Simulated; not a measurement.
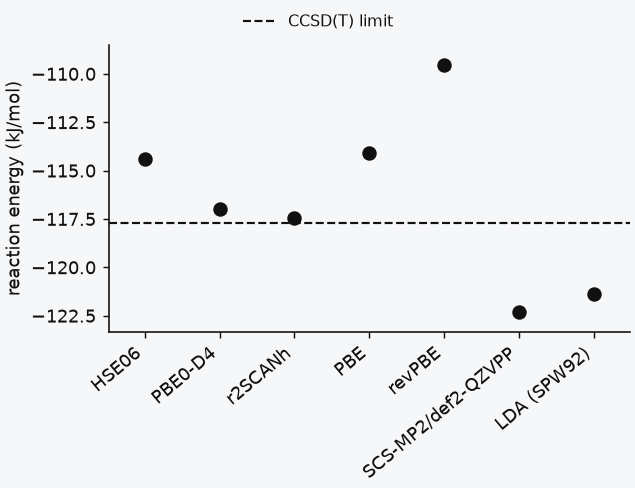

Electronic reaction energy of B₂SiH₅F (B[SiH](B)F) + HI (I) → BSiH₃IF (B[SiH](F)I) + BH₃ (B) (SMILES in brackets) at several levels (functionals in def2-TZVPP unless a basis is named), isolated molecules at PBE0-D4 triple-zeta geometries, minima by their frequencies, no zero-point or thermal terms. The line is frozen-core CCSD(T) at the basis limit (MP2 extrapolated from triple and quadruple zeta, plus CCSD(T) less MP2 in a smaller set). No dispersion term is added to HSE06, r2SCANh, PBE and revPBE. The distance of SCS-MP2/def2-QZVPP to the limit includes basis error. Core potentials past Kr. The limit lies 7.9 kJ/mol from CCSD(T)/def2-TZVPP, so the line itself is uncertain by a part of that.

**What do zero-point energy and temperature add?**

Zero-point change 7.8 kJ/mol; at 298.15 K and 1 bar the CCSD(T) limit plus thermal terms gives an enthalpy of reaction of −111.1 and a free energy of −107.2 kJ/mol (harmonic PBE0-D4 modes, ideal gas).

**Give the values.**

```csv
level,kJ/mol,less CCSD(T) limit
HSE06,−114.4,3.3
PBE0-D4,−117.0,0.7
r2SCANh,−117.4,0.3
PBE,−114.1,3.6
revPBE,−109.5,8.2
SCS-MP2/def2-QZVPP,−122.3,−4.6
LDA (SPW92),−121.4,−3.7
CCSD(T) limit,−117.7,0.0
```

Note: outer-core shells are correlated without core-valence functions, which makes the correlated values less sure; spin-orbit coupling is left out, and with I it can shift these values.
